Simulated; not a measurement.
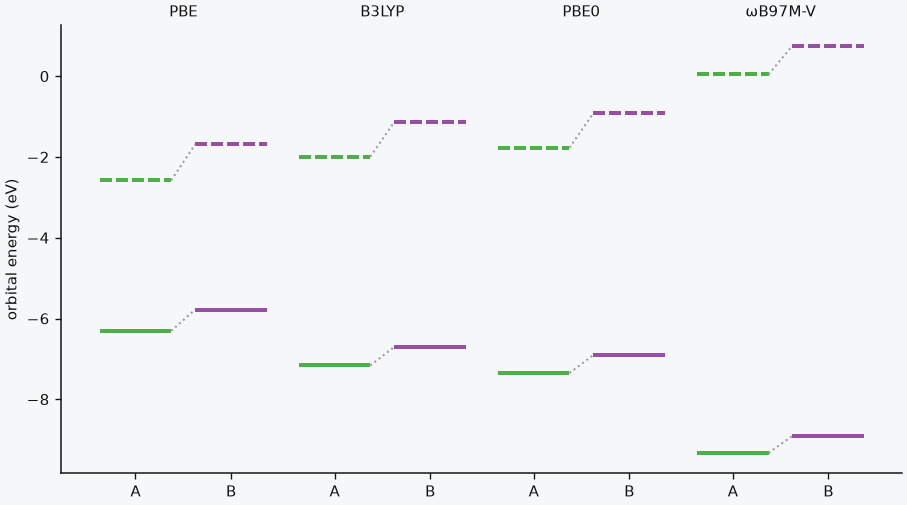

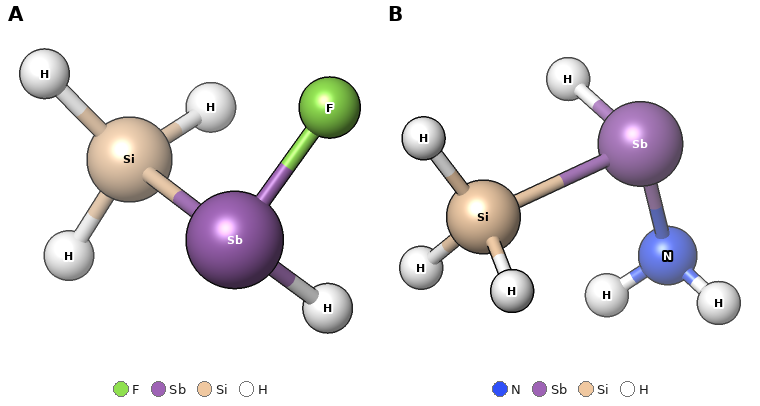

One change: A, SiSbH₄F (SMILES [F][SbH][SiH3]), becomes B, SiSbNH₆ (SMILES [NH2][SbH][SiH3]). F on Sb is replaced by NH₂. HOMO (solid) and LUMO (dashed) computed in def2-TZVPP at PBE0-D4/def2-TZVP geometries, both minima by their frequencies, gas phase. Empty levels above zero depend strongly on the basis.

### What does the change do to HOMO and LUMO?

PBE: the HOMO rises by 0.53 eV, the LUMO rises by 0.89 eV, and the separation goes from 3.73 to 4.09 eV. B3LYP: the HOMO rises by 0.46 eV, the LUMO rises by 0.86 eV, and the separation goes from 5.17 to 5.57 eV. PBE0: the HOMO rises by 0.45 eV, the LUMO rises by 0.86 eV, and the separation goes from 5.58 to 5.99 eV. ωB97M-V: the HOMO rises by 0.42 eV, the LUMO rises by 0.71 eV, and the separation goes from 9.38 to 9.66 eV.

### Do the functionals agree on the effect?

They agree on the direction for both levels; the HOMO shift lies between 0.42 and 0.53 eV and the LUMO shift between 0.71 and 0.89 eV, while the separations themselves differ by up to 5.6 eV between functionals.

Known limits of this run: core potentials past krypton; spin-orbit coupling is left out, and with Sb it can shift these values.
